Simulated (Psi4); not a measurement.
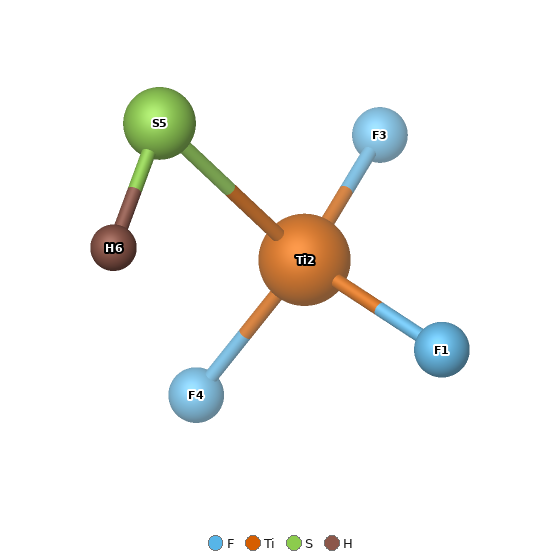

Structure of TiHSF₃, SMILES [F][Ti]([F])([F])[SH], singlet.

Unscaled harmonic wavenumbers and double-harmonic intensities, PBE0/def2-TZVP (dispersion D4), Psi4 1.11, at a geometry relaxed at this level, isolated molecule. Lorentzian lines of 8 cm⁻¹ full width. Close modes add up in the curve.

### Which lines are the most intense, and is the structure a minimum?

The most intense lines lie at 815.7 cm⁻¹ (219.6 km/mol), 784.7 cm⁻¹ (217.6 km/mol) and 735.9 cm⁻¹ (166.8 km/mol). It has no imaginary mode, so it is a minimum.

| cm⁻¹ | km/mol |
| --- | --- |
| 85.6 | 19.8 |
| 147.7 | 3.2 |
| 153.6 | 4.5 |
| 198.6 | 10.4 |
| 203.6 | 2.9 |
| 213.4 | 6.4 |
| 441.7 | 53.4 |
| 548.1 | 26.9 |
| 735.9 | 166.8 |
| 784.7 | 217.6 |
| 815.7 | 219.6 |
| 2678.4 | 6.6 |

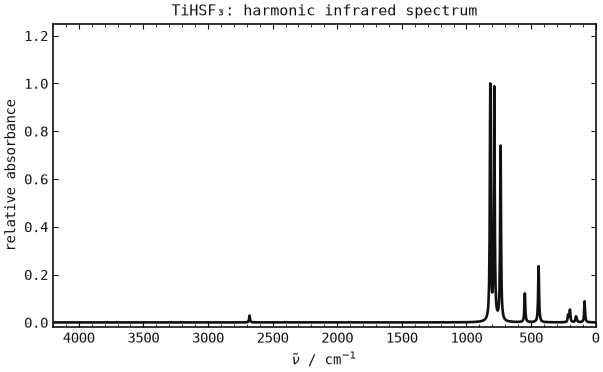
